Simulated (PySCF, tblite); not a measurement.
# C₃H₃N: protonation, NMR shifts, electronic excitations, part 3 of 3

tblite 0.8.0 and PySCF 2.14.0. Atoms count from 0. The steps go on from the part before.

## 16. Electronic excitations: TDDFT B3LYP/def2-SVPD

The job: settings as JSON, then the geometry in Å.

```
{"job": {"kind": "uv", "xc": "B3LYP", "basis": "def2-SVPD", "nstates": 6, "ntriplets": 0}, "charge": 0, "multiplicity": 1}
C     -1.026216     0.252331    -0.013764
C      0.100059    -0.469412    -0.047852
C      1.401831     0.112546     0.044956
N      2.464863     0.569887     0.119234
H     -1.006365     1.340003     0.088354
H     -2.000050    -0.236549    -0.088307
H      0.071078    -1.558983    -0.150278
```

Level: TDDFT B3LYP/def2-SVPD, vertical, gas phase, core orbitals frozen in the response.

What it wrote:

```text
coarse grid: 6184 points
cycle   1  E = -170.6431716953  dE =  3.709e-01  |g| = 3.904e-01  |ddm| = 3.829e+00
cycle   2  E = -170.4816373071  dE =  1.615e-01  |g| = 9.291e-01  |ddm| = 1.455e+00
cycle   3  E = -170.6809677661  dE = -1.993e-01  |g| = 9.116e-02  |ddm| = 1.014e+00
cycle   4  E = -170.6830077838  dE = -2.040e-03  |g| = 2.849e-02  |ddm| = 1.278e-01
cycle   5  E = -170.6831876353  dE = -1.799e-04  |g| = 1.202e-02  |ddm| = 4.934e-02
cycle   6  E = -170.6832292851  dE = -4.165e-05  |g| = 2.487e-03  |ddm| = 1.706e-02
cycle   7  E = -170.6832307472  dE = -1.462e-06  |g| = 5.917e-04  |ddm| = 3.372e-03
final grid: 60736 points
cycle   8  E = -170.7141255162  dE = -1.399e-05  |g| = 2.892e-03  |ddm| = 4.918e-02
cycle   9  E = -170.7141250885  dE =  4.277e-07  |g| = 3.219e-03  |ddm| = 8.294e-03
cycle  10  E = -170.7141277950  dE = -2.706e-06  |g| = 4.981e-04  |ddm| = 3.971e-03
cycle  11  E = -170.7141278552  dE = -6.027e-08  |g| = 1.237e-04  |ddm| = 5.989e-04
cycle  12  E = -170.7141278591  dE = -3.895e-09  |g| = 4.271e-05  |ddm| = 2.265e-04
cycle  13  E = -170.7141278595  dE = -3.853e-10  |g| = 2.169e-05  |ddm| = 6.445e-05
converged SCF energy = -170.7141278595

Static polarisability (au): isotropic 42.056, principal 27.661 35.942 62.565

Singlet excitations
state   eV       nm        f      main configurations
  1   6.0763    204.0   0.00000   H-1->L 0.98
  2   6.2225    199.3   0.29087   H->L 0.86
  3   6.8492    181.0   0.00366   H->L+1 0.91
  4   7.0856    175.0   0.00831   H-2->L 0.98
  5   7.8967    157.0   0.01076   H->L+2 0.89
  6   7.9842    155.3   0.16249   H-3->L 0.80
```

Run time: 4.1 s. Hardware: 1 thread of Intel Xeon Platinum 8375C at 2.90GHz, shared host.

The orbitals next to the gap, with their largest atomic shares:

| orbital | eV | atoms |
| --- | --- | --- |
| HOMO−3 | -10.71 | C2 34 %, N3 28 %, C1 23 % |
| HOMO−2 | -10.18 | N3 78 %, C2 16 % |
| HOMO−1 | -9.52 | N3 49 %, C2 38 %, C1 7 % |
| HOMO | -8.25 | C0 29 %, C1 25 %, N3 24 % |
| LUMO | -2.01 | C0 35 %, C1 26 %, N3 15 % |
| LUMO+1 | -0.04 | N3 21 %, C2 19 %, C1 17 % |
| LUMO+2 | 0.87 | C2 37 %, N3 20 %, C0 18 % |

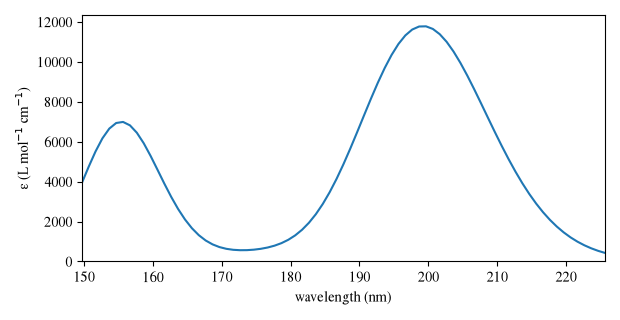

Absorption spectrum: each of the 6 states is a Gaussian band of 0.4 eV half-width at 1/e. Beyond the last state computed it falls off for lack of states.

Ground-state properties from the same run:

```
           property  computed
  dipole moment (D)      4.02
polarisability (Å³)      6.23
 HOMO–LUMO gap (eV)      6.24
      −ε(HOMO) (eV)      8.25
```

## 17. NMR shifts (C₃H₄N+): GIAO PBE0/pcSseg-1

The job: settings as JSON, then the geometry in Å.

```
{"job": {"kind": "nmr", "xc": "PBE0", "basis": "pcSseg-1", "pop": false}, "charge": 1, "multiplicity": 1}
C     -1.080378     0.233567     0.030929
C      0.044187    -0.498098    -0.087890
C      1.302257     0.120198    -0.208498
N      2.342716     0.601833    -0.308689
H     -1.074455     1.327480     0.038560
H     -2.046583    -0.270857     0.123774
H      0.055702    -1.594671    -0.097350
H      3.261096     1.025968    -0.395930
```

Level: GIAO PBE0/pcSseg-1 NMR shielding, non-relativistic, gas phase.

What it wrote:

```text
coarse grid: 6800 points
cycle   1  E = -170.8681532804  dE =  8.115e-01  |g| = 2.718e-01  |ddm| = 2.503e+00
cycle   2  E = -170.8528613260  dE =  1.529e-02  |g| = 3.847e-01  |ddm| = 5.813e-01
cycle   3  E = -170.8893373614  dE = -3.648e-02  |g| = 7.583e-02  |ddm| = 3.049e-01
cycle   4  E = -170.8902257536  dE = -8.884e-04  |g| = 4.320e-02  |ddm| = 6.146e-02
cycle   5  E = -170.8906272040  dE = -4.015e-04  |g| = 1.098e-02  |ddm| = 2.856e-02
cycle   6  E = -170.8906517331  dE = -2.453e-05  |g| = 4.250e-03  |ddm| = 9.155e-03
cycle   7  E = -170.8906561734  dE = -4.440e-06  |g| = 4.869e-04  |ddm| = 2.843e-03
final grid: 66104 points
cycle   8  E = -170.9124960280  dE = -1.459e-05  |g| = 4.582e-03  |ddm| = 1.799e-02
cycle   9  E = -170.9124973529  dE = -1.325e-06  |g| = 4.014e-03  |ddm| = 5.956e-03
cycle  10  E = -170.9125014110  dE = -4.058e-06  |g| = 7.110e-04  |ddm| = 2.937e-03
cycle  11  E = -170.9125015138  dE = -1.027e-07  |g| = 2.478e-04  |ddm| = 4.947e-04
cycle  12  E = -170.9125015256  dE = -1.186e-08  |g| = 7.281e-05  |ddm| = 1.518e-04
cycle  13  E = -170.9125015268  dE = -1.175e-09  |g| = 9.173e-06  |ddm| = 4.829e-05
cycle  14  E = -170.9125015268  dE = -8.697e-12  |g| = 6.896e-06  |ddm| = 1.217e-05
converged SCF energy = -170.9125015268

GIAO shielding tensors (ppm)
atom      isotropic    diamagn.    paramagn.     s11        s22        s33       span
  0 C       -4.793     252.194    -256.987   -154.820    -35.454    175.895    330.715
  1 C       86.400     254.825    -168.425    -10.584    109.749    160.036    170.620
  2 C       68.596     262.296    -193.700    -35.486    -23.277    264.552    300.038
  3 N       95.344     329.697    -234.354      5.070     52.500    228.461    223.391
  4 H       22.667      27.786      -5.119     16.941     23.575     27.485     10.544
  5 H       22.624      26.578      -3.954     18.402     23.186     26.285      7.883
  6 H       24.445      26.528      -2.083     21.516     25.482     26.335      4.819
  7 H       23.745      28.152      -4.407     18.779     18.964     33.493     14.714
```

Wall time 3.5 s (1 thread of Intel Xeon Platinum 8375C at 2.90GHz, shared host).

The references, computed at this level on geometries of the same kind, shield at (ppm): $^{1}$H TMS 31.27, $^{13}$C TMS 184.4, $^{15}$N NH3 265.7. Their shielding less the atom's gives the shift. The references are single molecules in the gas phase, so shifts against H2O, NH3, PH3, H3PO4 or CFCl3 are not on the usual liquid scales and can be off by tens of ppm.

```csv
atoms,environment,σ (ppm),δ (ppm)
C0,terminal =CH2 carbon,-4.8,189.2
C2,nitrilium-type carbon,68.6,115.8
C1,alkene CH,86.4,98.0
H5,hydrogen on a terminal =CH2 carbon,22.62,8.64
H4,hydrogen on a terminal =CH2 carbon,22.67,8.60
H7,hydrogen on a nitrogen bonded to C,23.75,7.52
H6,hydrogen on an alkene CH,24.44,6.82
N3,"nitrogen bonded to C, H",95.3,170.3
```

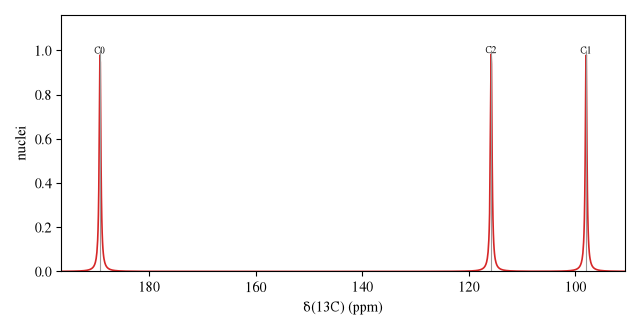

$^{13}$C lines at the computed shifts, without couplings. Lines are broadened to a width of 0.36 ppm (Lorentzian).

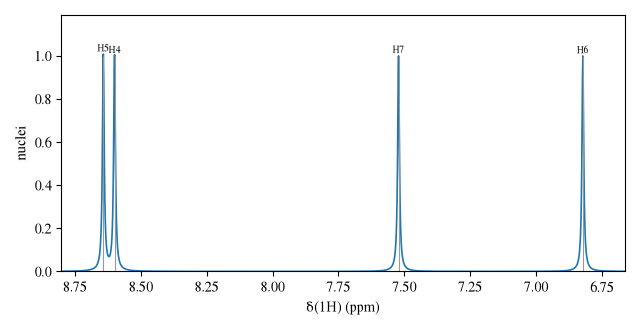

$^{1}$H lines at the computed shifts, without couplings. Lines are broadened to a width of 0.01 ppm (Lorentzian).

## 18. Electronic excitations (C3H4N+): TDDFT B3LYP/def2-SVPD

The job, as its differences from that of step 17:

```diff
@@ -1,2 +1,2 @@
-{"job": {"kind": "nmr", "xc": "PBE0", "basis": "pcSseg-1", "pop": false}, "charge": 1, "multiplicity": 1}
+{"job": {"kind": "uv", "xc": "B3LYP", "basis": "def2-SVPD", "nstates": 6, "ntriplets": 0}, "charge": 1, "multiplicity": 1}
 C     -1.080378     0.233567     0.030929
```

With the program's defaults for keys left out, this is: TDDFT B3LYP/def2-SVPD, vertical, gas phase, core orbitals frozen in the response.

What it wrote:

```text
coarse grid: 6800 points
cycle   1  E = -170.9754172828  dE =  7.584e-01  |g| = 2.784e-01  |ddm| = 5.170e+00
cycle   2  E = -170.9485720583  dE =  2.685e-02  |g| = 4.346e-01  |ddm| = 1.119e+00
cycle   3  E = -170.9972554782  dE = -4.868e-02  |g| = 7.698e-02  |ddm| = 5.916e-01
cycle   4  E = -170.9981484341  dE = -8.930e-04  |g| = 4.662e-02  |ddm| = 1.110e-01
cycle   5  E = -170.9986428185  dE = -4.944e-04  |g| = 1.200e-02  |ddm| = 5.520e-02
cycle   6  E = -170.9986716582  dE = -2.884e-05  |g| = 4.932e-03  |ddm| = 1.688e-02
cycle   7  E = -170.9986780436  dE = -6.385e-06  |g| = 3.452e-04  |ddm| = 5.629e-03
final grid: 66104 points
cycle   8  E = -171.0283512516  dE = -1.736e-05  |g| = 3.098e-03  |ddm| = 7.376e-02
cycle   9  E = -171.0283514554  dE = -2.038e-07  |g| = 3.052e-03  |ddm| = 9.171e-03
cycle  10  E = -171.0283538745  dE = -2.419e-06  |g| = 3.886e-04  |ddm| = 4.261e-03
cycle  11  E = -171.0283539085  dE = -3.401e-08  |g| = 1.153e-04  |ddm| = 6.107e-04
cycle  12  E = -171.0283539111  dE = -2.588e-09  |g| = 6.347e-05  |ddm| = 2.053e-04
cycle  13  E = -171.0283539123  dE = -1.192e-09  |g| = 7.747e-06  |ddm| = 9.687e-05
cycle  14  E = -171.0283539123  dE = -3.581e-12  |g| = 6.201e-06  |ddm| = 1.478e-05
converged SCF energy = -171.0283539123

Static polarisability (au): isotropic 38.992, principal 23.233 31.525 62.219

Singlet excitations
state   eV       nm        f      main configurations
  1   5.7127    217.0   0.00028   H->L+1 0.99
  2   6.1848    200.5   0.35508   H->L 0.92
  3   6.9598    178.1   0.00000   H-1->L 0.99
  4   7.4907    165.5   0.00033   H-2->L 0.98
  5   8.4304    147.1   0.04530   H-1->L+1 0.72, H-3->L 0.18
  6   8.6692    143.0   0.03734   H-3->L 0.45, H-2->L+1 0.28, H-1->L+1 0.19
```

It took 4.8 s on 1 thread of Intel Xeon Platinum 8375C at 2.90GHz, shared host.

The orbitals next to the gap, with their largest atomic shares:

| orbital | eV | atoms |
| --- | --- | --- |
| HOMO−3 | -18.12 | N3 48 %, C2 36 %, C1 9 % |
| HOMO−2 | -17.23 | N3 40 %, C2 22 %, C0 17 % |
| HOMO−1 | -16.55 | C0 32 %, C1 20 %, H4 15 % |
| HOMO | -14.19 | C1 38 %, C0 31 %, N3 13 % |
| LUMO | -8.13 | C0 35 %, C2 22 %, N3 20 % |
| LUMO+1 | -7.03 | C2 40 %, N3 36 %, C1 10 % |
| LUMO+2 | -4.41 | H7 36 %, C2 26 %, N3 24 % |

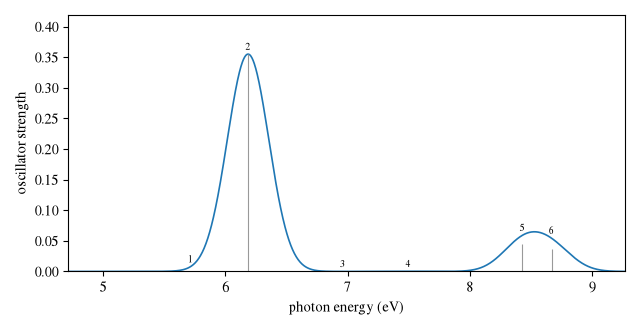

Absorption spectrum from the 6 singlet states computed; above the last one it falls off for lack of states. Lines are broadened to a width of 0.40 eV (Gaussian).

Further results of this job:

```
           property  computed
polarisability (Å³)      5.78
 HOMO–LUMO gap (eV)      6.07
      −ε(HOMO) (eV)     14.19
```

## 19. Spectra of the species

The job: settings as JSON, then the geometry in Å.

```
{"job": {"kind": "pa", "geom": {"xc": "PBE0", "basis": "def2-SVP", "d3": "d3bj", "grid": 1}, "hess": 1, "level": {"xc": "wB97X", "basis": "def2-TZVP", "d3": "d3bj", "solvents": ["acetone"]}, "spectra": true}, "charge": 0, "multiplicity": 1}
C     -1.026216     0.252331    -0.013764
C      0.100059    -0.469412    -0.047852
C      1.401831     0.112546     0.044956
N      2.464863     0.569887     0.119234
H     -1.006365     1.340003     0.088354
H     -2.000050    -0.236549    -0.088307
H      0.071078    -1.558983    -0.150278
```

What it wrote:

```text
nmr C=CC#N +0: GIAO PBE0/pcSseg-1 NMR shielding, non-relativistic, gas phase
uv C=CC#N +0: TDDFT B3LYP/def2-SVPD, vertical, gas phase, core orbitals frozen in the response
nmr C=CC#[NH+] +1: GIAO PBE0/pcSseg-1 NMR shielding, non-relativistic, gas phase
uv C=CC#[NH+] +1: TDDFT B3LYP/def2-SVPD, vertical, gas phase, core orbitals frozen in the response
```

Run time: 16 s. Hardware: 1 thread of Intel Xeon Platinum 8375C at 2.90GHz, shared host.

This step only lists the spectra that were run on the species above.

## 20. Summary of results

The summary covers parts 1 to 3.

| quantity | value |
| --- | --- |
| strongest single infrared mode (GFN2-xTB) | 2378 cm⁻¹, 127 km/mol |
| zero-point energy (GFN2-xTB) | 30.9 kcal/mol |
| point group | Cs |
| rotational constants (main isotopes) | 50.37, 4.95, 4.50 GHz |
| proton affinity (−ΔH), N3 (wB97X-D3(BJ)/def2-TZVP) | 799.6 kJ/mol |
| $^{13}$C shifts against TMS (PBE0/pcSseg-1) | 146.7, 121.8, 116.7 ppm |
| $^{1}$H shifts against TMS (PBE0/pcSseg-1) | 6.43, 6.26, 5.64 ppm |
| $^{15}$N shifts against NH3 (PBE0/pcSseg-1) | 325.6 ppm |
| lowest singlet (B3LYP/def2-SVPD) | 6.08 eV (204 nm), f = 0.000 |
| brightest single state of those computed | state 2, 6.22 eV, f = 0.291 |

What this shows: All 15 modes are real, so the xTB geometry is a minimum. The strongest single mode, at 2378 cm⁻¹, moves mainly C2 and N3. GFN2-xTB is a fitted tight-binding method: band positions and strengths are rough. Its intensities can rank the bands wrongly. Relaxing lowered the energy by 0.036 eV in 2 steps; the close pair that moved most is C1–C2, from 1.411 to 1.429 Å (PBE0/def2-SVP). The proton affinity (−ΔH) at N3 is 799.6 kJ/mol at wB97X-D3(BJ)/def2-TZVP; zero-point and thermal terms move it by -23.8 kJ/mol from the electronic value. The most deshielded carbon is C0 (terminal =CH2 carbon), at 146.7 ppm: the olefinic region. At PBE0/pcSseg-1: The widest tensor belongs to N3: span 444 ppm, with a paramagnetic part of -399 ppm. The lowest singlet, at 6.08 eV, is HOMO−1→LUMO 0.98 and is dark; of the 6 states computed, the strongest absorption comes from state 2 at 6.22 eV (the last state computed is bright too, and its partners may lie past the list).
